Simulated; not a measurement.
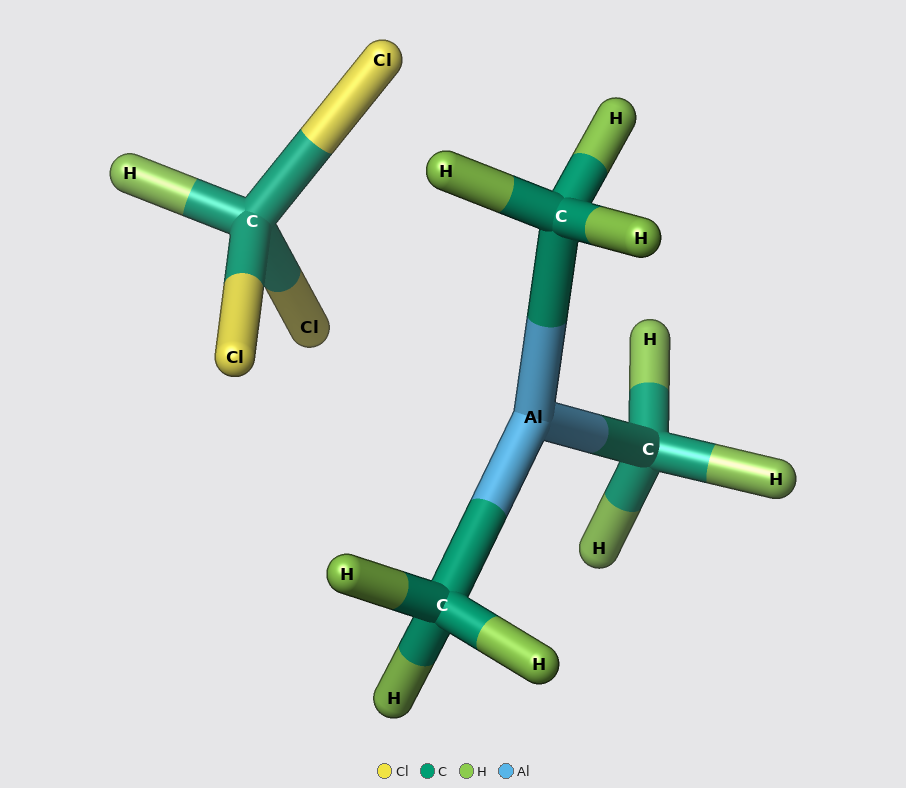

Computed geometry: PBE-D4/def2-SVP optimisation. No frequency run is at hand to confirm it as a minimum. Method: RKS PBE-D4/def2-SVP.

Question: Estimate the dispersion correction.

Answer: −51.3 kJ/mol.

Question: What is the dipole moment?

Answer: 3.18 D.

Timing: the run behind this (18 atoms in its input) took 13 s of wall time on one NVIDIA H100 GPU, with 4 threads (processor not recorded). The GPU was shared with other jobs. The program was a development build.
